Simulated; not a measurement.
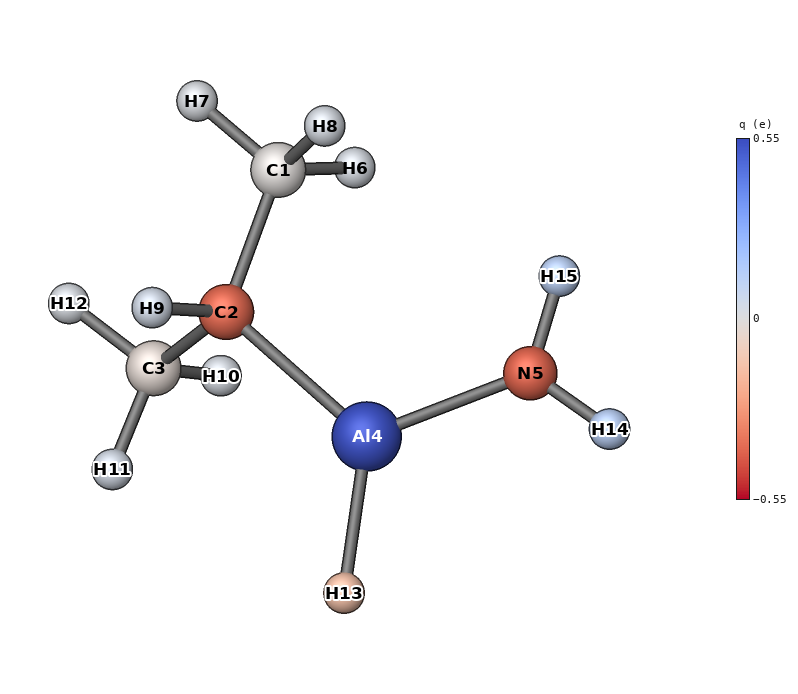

Atoms are coloured by their Mulliken charges. The computed structure is the end point of a PBE-D4/def2-SVP optimisation. No frequency run is at hand to confirm it as a minimum. Level of theory: RKS PBE-D4/def2-SVP.

Give the Mulliken charges atom by atom.

```csv
atom,value (e)
C1,−0.01
C2,−0.38
C3,−0.03
Al4,0.53
N5,−0.39
H6,0.02
H7,0.02
H8,0.02
H9,0.04
H10,0.02
H11,0.04
H12,0.02
H13,−0.14
H14,0.12
H15,0.12
```

Mulliken values depend strongly on the basis set and can even reverse the polarity of a bond.

Timing: the run behind this (15 atoms in its input) took 21 s on 2 threads of AMD EPYC 7R13. The host was shared, so the time is rough. The program was a development build.
